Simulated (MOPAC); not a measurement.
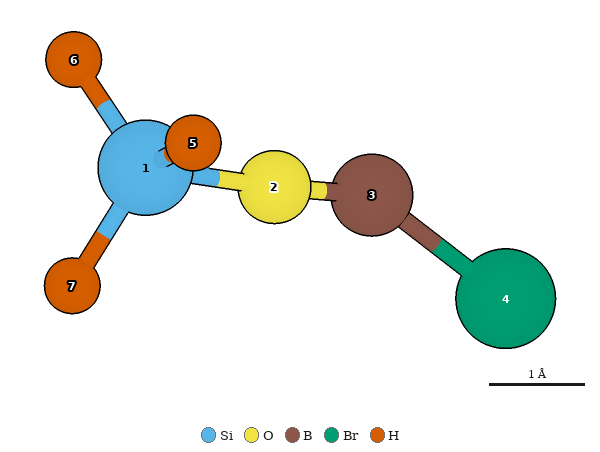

The input geometry (ball-and-stick view, seen at a tilt; atoms are numbered from 1 in the order of the input).

BSiH3BrO: frequency calculation (part 1 of 2)

System: BSiH3BrO, multiplicity 2, SMILES [SiH3]O[B]Br.
Method: PM6-DH+, unrestricted, dispersion DH+ (MOPAC 23.2.5).

The geometry was optimised with PM6-DH+.

Input (calc.mop):
```
UHF THERMO(298,398,100) FORCE PM6-DH+ AUX(PRECISION=6) T=10M THREADS=1
job BBrH3OSi
[SiH3]O[B]Br
Si     0.058579 +1     1.383327 +1     0.215321 +1
O     -0.192640 +1    -0.292919 +1     0.147818 +1
B     -0.438997 +1    -1.568093 +1     0.152152 +1
Br     0.014334 +1    -3.216595 +1    -0.604955 +1
H     -0.585003 +1     1.958291 +1    -0.968094 +1
H     -0.556541 +1     1.862455 +1     1.455234 +1
H      1.507066 +1     1.599648 +1     0.209540 +1
```

Run on 1 thread of Intel Xeon @ 2.90GHz (Ice Lake), 64 GiB of memory available, shared host.

Command:
```bash
mopac calc.mop
```

What the program printed:
```
MOPAC v23.2.5
PM6-DH+ CALCULATION RESULTS

 *  PM6-DH+    - CORRECT DISPERSION AND HYDROGEN BOND TERMS USING PM6-DH+
 *  UHF        - UNRESTRICTED HARTREE-FOCK CALCULATION
 *  FORCE      - FORCE CALCULATION SPECIFIED
 *  THREADS=1  - MULTI-THREADING NOT USED
 *  AUX        - OUTPUT AUXILIARY INFORMATION
 *  THERMO     - THERMODYNAMIC QUANTITIES TO BE CALCULATED
UHF THERMO(298,398,100) FORCE PM6-DH+ AUX(PRECISION=6) T=10M THREADS=1
 job BBrH3OSi
 [SiH3]O[B]Br
   ATOM   CHEMICAL          X               Y               Z
  NUMBER   SYMBOL      (ANGSTROMS)     (ANGSTROMS)     (ANGSTROMS)

     1      Si          0.05857900  *   1.38332700  *   0.21532100  *
     2       O         -0.19264000  *  -0.29291900  *   0.14781800  *
     3       B         -0.43899700  *  -1.56809300  *   0.15215200  *
     4      Br          0.01433400  *  -3.21659500  *  -0.60495500  *
     5       H         -0.58500300  *   1.95829100  *  -0.96809400  *
     6       H         -0.55654100  *   1.86245500  *   1.45523400  *
     7       H          1.50706600  *   1.59964800  *   0.20954000  *

          CARTESIAN COORDINATES

    NO.       ATOM           X           Y           Z

     1        Si          0.0586      1.3833      0.2153
     2         O         -0.1926     -0.2929      0.1478
     3         B         -0.4390     -1.5681      0.1522
     4        Br          0.0143     -3.2166     -0.6050
     5         H         -0.5850      1.9583     -0.9681
     6         H         -0.5565      1.8625      1.4552
     7         H          1.5071      1.5996      0.2095

 "Third-Generation Hydrogen-Bonding Corrections for Semiempirical QM Methods and Force Fields"

           Empirical Formula: H3 O Si B Br  =     7 atoms

      MOLECULAR POINT GROUP   :   C1

          UHF CALCULATION, NO. OF ALPHA ELECTRONS =   12
                           NO. OF BETA  ELECTRONS =   11

          *********************************************
          *                                           *
          *                 WARNING                   *
          *                                           *
          *********************************************

          Dispersion parameters missing for Silicon

          *********************************************
          *                                           *
          *              END OF WARNING               *
          *                                           *
          *********************************************

          HEAT OF FORMATION =     -87.948337 KCALS/MOLE

          CARTESIAN COORDINATE DERIVATIVES

   NUMBER  ATOM         X            Y            Z

     1      Si      0.005272    -0.016118     0.002547
     2       O      0.015149     0.005895     0.003372
     3       B     -0.009354     0.001466    -0.002982
     4      Br      0.001014    -0.001390    -0.000766
     5       H     -0.007391     0.003116    -0.020829
     6       H     -0.000699    -0.010247     0.000711
     7       H     -0.003987     0.017278     0.017946

 DIPOLE           X         Y         Z       TOTAL
 POINT-CHG.    -3.718     1.066     0.010     3.868
 HYBRID         0.290    -0.465    -0.005     0.548
 SUM           -3.428     0.601     0.005     3.480

          GRADIENT NORM =   0.04373

          MOLECULAR WEIGHT =  137.82

          ROTATIONAL CONSTANTS IN CM(-1)

          A =    1.53390830   B =    0.03113206   C =    0.03084432

           PRINCIPAL MOMENTS OF INERTIA IN UNITS OF 10**(-40)*GRAM-CM**2

          A =       18.2493   B =      899.1615   C =      907.5495

          ORIENTATION OF MOLECULE IN FORCE CALCULATION

    NO.       ATOM         X         Y         Z

     1         Si      -3.0803    0.5171    0.0062
     2          O      -1.3840    0.5171    0.0062
     3          B      -0.0876    0.5953    0.0062
     4         Br       1.5044   -0.3854   -0.0045
     5          H      -3.5060    0.1616    1.3617
     6          H      -3.5120    1.8673   -0.3625
     7          H      -3.5083   -0.4775   -0.9800

    FIRST DERIVATIVES WILL BE USED IN THE CALCULATION OF SECOND DERIVATIVES

          ESTIMATED TIME TO COMPLETE CALCULATION =        0.33 SECONDS

    FOR POINT-GROUP C1   THERE ARE   1 UNIQUE SYMMETRY FUNCTIONS.

 STEP:   1 TIME =     0.01 SECS, INTEGRAL =      0.01 TIME LEFT:    599.98
 STEP:   2 TIME =     0.01 SECS, INTEGRAL =      0.02 TIME LEFT:    599.98
 STEP:   3 TIME =     0.01 SECS, INTEGRAL =      0.02 TIME LEFT:    599.97
 STEP:   4 TIME =     0.01 SECS, INTEGRAL =      0.03 TIME LEFT:    599.96
 STEP:   5 TIME =     0.01 SECS, INTEGRAL =      0.04 TIME LEFT:    599.95
 STEP:   6 TIME =     0.01 SECS, INTEGRAL =      0.05 TIME LEFT:    599.95
 STEP:   7 TIME =     0.01 SECS, INTEGRAL =      0.06 TIME LEFT:    599.93
 STEP:   8 TIME =     0.01 SECS, INTEGRAL =      0.07 TIME LEFT:    599.93
 STEP:   9 TIME =     0.01 SECS, INTEGRAL =      0.07 TIME LEFT:    599.92
 STEP:  10 TIME =     0.01 SECS, INTEGRAL =      0.08 TIME LEFT:    599.91
 STEP:  11 TIME =     0.01 SECS, INTEGRAL =      0.09 TIME LEFT:    599.90
 STEP:  12 TIME =     0.01 SECS, INTEGRAL =      0.10 TIME LEFT:    599.89
 STEP:  13 TIME =     0.01 SECS, INTEGRAL =      0.11 TIME LEFT:    599.88
 STEP:  14 TIME =     0.01 SECS, INTEGRAL =      0.12 TIME LEFT:    599.88
 STEP:  15 TIME =     0.01 SECS, INTEGRAL =      0.12 TIME LEFT:    599.87
 STEP:  16 TIME =     0.01 SECS, INTEGRAL =      0.13 TIME LEFT:    599.86
 STEP:  17 TIME =     0.01 SECS, INTEGRAL =      0.14 TIME LEFT:    599.85
 STEP:  18 TIME =     0.01 SECS, INTEGRAL =      0.15 TIME LEFT:    599.84
 STEP:  19 TIME =     0.01 SECS, INTEGRAL =      0.16 TIME LEFT:    599.84
 STEP:  20 TIME =     0.01 SECS, INTEGRAL =      0.17 TIME LEFT:    599.82
 STEP:  21 TIME =     0.01 SECS, INTEGRAL =      0.18 TIME LEFT:    599.82

(To convert to Hartree/Bohr^2, multiply by (10^(-21) x N x a0^2)/(4.184 x 627.51) =  0.0642)

           FORCE MATRIX IN MILLIDYNES/ANGSTROM

                 Si  1       O  2       B  3      Br  4       H  5       H  6
 ------------------------------------------------------------------------------
    Si    1   8.518929
     O    2   2.279448   8.938411
     B    3   1.712977   6.067534   9.307265
    Br    4   0.168506   0.494437   2.199776   2.546437
     H    5   2.621070   0.198005   0.054637   0.009993   2.636515
     H    6   2.621858   0.192216   0.061644   0.015655   0.184778   2.637330
     H    7   2.622097   0.196118   0.050033   0.007240   0.183895   0.185495

                  H  7
 ------------------
     H    7   2.636352

          HEAT OF FORMATION =     -87.948337 KCALS/MOLE

          ZERO POINT ENERGY      19.189 KCAL/MOL

           NORMAL COORDINATE ANALYSIS (Total motion = 1 Angstrom)

   Root No.       1         2         3         4         5         6         7         8

                 1 A       2 A       3 A       4 A       5 A       6 A       7 A       8 A

                  38.7      84.0     181.2     236.1     425.1     584.5     585.7     743.5

           1    0.0009    0.0512    0.0003   -0.0990   -0.1107   -0.0013   -0.0010   -0.0821
           2   -0.0012   -0.0724   -0.0001   -0.0084   -0.0037    0.0251    0.0207    0.0002
           3   -0.0261    0.0007   -0.0334    0.0002   -0.0002    0.0199   -0.0269   -0.0001
           4    0.0009    0.0483    0.0003   -0.0692   -0.0249   -0.0006   -0.0007    0.1617
           5    0.0026    0.1456   -0.0011    0.1973   -0.0532   -0.0363   -0.0296   -0.0066
           6    0.0479   -0.0021    0.2051    0.0015   -0.0003   -0.0278    0.0373    0.0000
           7    0.0010    0.0502    0.0001   -0.0493   -0.0070   -0.0010   -0.0011    0.1406
           8    0.0012    0.1333    0.0028   -0.1242    0.3283    0.0120    0.0091   -0.0508
           9    0.1126   -0.0028   -0.1749   -0.0013    0.0035    0.0039   -0.0042   -0.0006
          10   -0.0007   -0.0364   -0.0002    0.0591    0.0499    0.0008    0.0006   -0.0152
          11   -0.0002   -0.0168   -0.0001   -0.0169   -0.0340   -0.0008   -0.0006    0.0082
          12   -0.0140    0.0005   -0.0015   -0.0002   -0.0004   -0.0000   -0.0000    0.0001
          13   -0.0562    0.1014   -0.2346   -0.0486   -0.1636   -0.1751    0.4266   -0.1920
          14    0.2498   -0.1418   -0.0081   -0.0765    0.0407   -0.0396   -0.0493    0.0036
          15    0.0219   -0.0017   -0.1102   -0.0007   -0.0029   -0.0531    0.0924   -0.0262
          16    0.0147   -0.1297    0.0626   -0.3041   -0.0025   -0.2632   -0.3713   -0.2011
          17   -0.0704   -0.1269    0.0018   -0.0736    0.0350   -0.0742   -0.0765   -0.0283
          18   -0.2959    0.0136   -0.1005    0.0003    0.0013   -0.0297    0.0610    0.0078
          19    0.0442    0.1824    0.1718    0.0544   -0.2341    0.4337   -0.0560   -0.1906
          20   -0.1859   -0.1210    0.0067   -0.0752    0.0430   -0.0791   -0.0341    0.0163
          21    0.1414   -0.0075   -0.1157   -0.0013    0.0039   -0.0687    0.0529    0.0202

   Root No.       9        10        11        12        13        14        15

                 9 A      10 A      11 A      12 A      13 A      14 A      15 A

                 903.7     906.3     915.5    1424.2    2120.9    2136.6    2136.8

           1   -0.0040    0.0015   -0.0442   -0.0109    0.0122    0.0001    0.0002
           2   -0.0256   -0.0057    0.0017   -0.0007    0.0003   -0.0172   -0.0203
           3    0.0060   -0.0239   -0.0011   -0.0000    0.0001   -0.0178    0.0196
           4    0.0027   -0.0008    0.0249   -0.2797   -0.0025   -0.0000   -0.0000
           5    0.0041    0.0009   -0.0014   -0.0133   -0.0000   -0.0001   -0.0002
           6   -0.0010    0.0037    0.0002    0.0001   -0.0000   -0.0001    0.0002
           7    0.0005   -0.0002    0.0055    0.4749    0.0002    0.0001    0.0000
           8   -0.0018   -0.0002   -0.0017   -0.0142    0.0000   -0.0000   -0.0000
           9    0.0004   -0.0005   -0.0001   -0.0004    0.0000   -0.0001    0.0000
          10   -0.0002    0.0000   -0.0010   -0.0072    0.0000   -0.0000   -0.0000
          11    0.0001   -0.0000    0.0004    0.0048   -0.0000    0.0000    0.0000
          12   -0.0000   -0.0000    0.0000    0.0000    0.0000    0.0000    0.0000
          13    0.0707   -0.0882    0.2796    0.0732   -0.1014   -0.0755    0.1396
          14    0.4204    0.2256   -0.0530   -0.0009   -0.0793   -0.0642    0.1129
          15    0.1460    0.0107    0.0963    0.0153    0.3024    0.2354   -0.4368
          16   -0.0683   -0.0055    0.2941    0.0766   -0.1011   -0.0711   -0.1466
          17   -0.0363    0.1219    0.1149    0.0145    0.2964    0.2178    0.4510
          18    0.0282    0.4531   -0.0178   -0.0035   -0.0809   -0.0620   -0.1215
          19    0.0752    0.0665    0.2844    0.0707   -0.1033    0.1433    0.0027
          20    0.2726   -0.2015   -0.1058   -0.0091   -0.2248    0.3271    0.0040
          21   -0.3284    0.1489   -0.0490   -0.0125   -0.2229    0.3241    0.0084

           MASS-WEIGHTED COORDINATE ANALYSIS (NORMAL COORDINATES)

   Root No.       1         2         3         4         5         6         7         8

                 1 A       2 A       3 A       4 A       5 A       6 A       7 A       8 A

                  38.7      84.0     181.2     236.1     425.1     584.5     585.7     743.5

           1    0.0072    0.2639    0.0014   -0.4166   -0.4210   -0.0113   -0.0079   -0.4371
           2   -0.0095   -0.3732   -0.0003   -0.0355   -0.0141    0.2168    0.1694    0.0010
           3   -0.2117    0.0034   -0.1645    0.0007   -0.0008    0.1716   -0.2203   -0.0006
           4    0.0055    0.1879    0.0012   -0.2197   -0.0714   -0.0041   -0.0041    0.6498
           5    0.0158    0.5661   -0.0042    0.6263   -0.1525   -0.2366   -0.1825   -0.0266
           6    0.2937   -0.0080    0.7615    0.0047   -0.0007   -0.1815    0.2303    0.0001
           7    0.0049    0.1605    0.0005   -0.1288   -0.0164   -0.0055   -0.0058    0.4645
           8    0.0059    0.4263    0.0084   -0.3241    0.7742    0.0645    0.0459   -0.1679
           9    0.5675   -0.0089   -0.5338   -0.0034    0.0082    0.0210   -0.0214   -0.0020
          10   -0.0090   -0.3164   -0.0015    0.4193    0.3199    0.0114    0.0088   -0.1363
          11   -0.0025   -0.1462   -0.0011   -0.1199   -0.2177   -0.0110   -0.0079    0.0740
          12   -0.1918    0.0044   -0.0128   -0.0011   -0.0024   -0.0004   -0.0004    0.0009
          13   -0.0864    0.0990   -0.2186   -0.0388   -0.1178   -0.2865    0.6607   -0.1937
          14    0.3844   -0.1384   -0.0076   -0.0609    0.0293   -0.0648   -0.0763    0.0036
          15    0.0337   -0.0016   -0.1026   -0.0006   -0.0021   -0.0868    0.1431   -0.0264
          16    0.0227   -0.1266    0.0583   -0.2423   -0.0018   -0.4307   -0.5751   -0.2029
          17   -0.1083   -0.1238    0.0016   -0.0587    0.0252   -0.1214   -0.1185   -0.0285
          18   -0.4552    0.0133   -0.0936    0.0003    0.0009   -0.0486    0.0945    0.0078
          19    0.0681    0.1780    0.1601    0.0434   -0.1686    0.7098   -0.0867   -0.1923
          20   -0.2859   -0.1181    0.0062   -0.0599    0.0310   -0.1295   -0.0529    0.0164
          21    0.2176   -0.0073   -0.1078   -0.0010    0.0028   -0.1124    0.0819    0.0204

   Root No.       9        10        11        12        13        14        15

                 9 A      10 A      11 A      12 A      13 A      14 A      15 A

                 903.7     906.3     915.5    1424.2    2120.9    2136.6    2136.8
```

Cost: the MOPAC run behind this (7 atoms in its input) took 0.24 s of wall time on one thread of Intel Xeon Platinum 8375C (Ice Lake). The machine was shared, so the time is rough.
